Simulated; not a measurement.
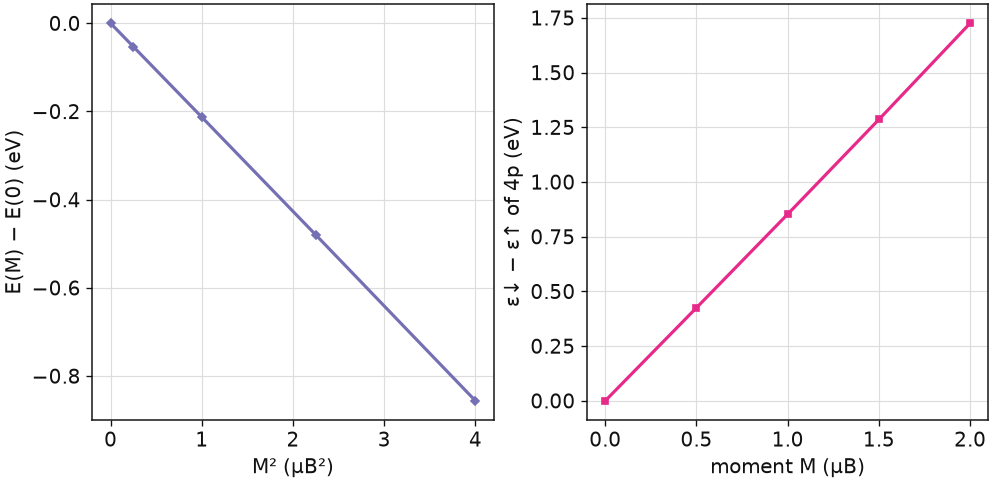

For Kr²⁺ in [Ar] 3d10 4s2 4p4, the spin moment of the 4p shell is fixed at a series of values. All numbers are computed, not measured: non-relativistic Kohn-Sham, LDA (Slater exchange, Perdew-Wang correlation), spin-polarised, spherical densities, point nucleus (the in-house radial solver). The plot shows the energy and the exchange splitting.

> Describe both curves.

The energy falls with the moment, to −0.856 eV at M = 2 μB, the largest moment run, in line with Hund's first rule (at fractional spins the functional's fractional-spin error adds to the fall). A fit E = −I M²/4 gives an exchange integral I of about 0.86 eV, and the exchange splitting grows nearly in proportion to M, to 1.73 eV (0.86 eV per μB).

Time and hardware: 5 timed runs behind this took 0.15 s of wall time each, on one thread (processor not recorded).
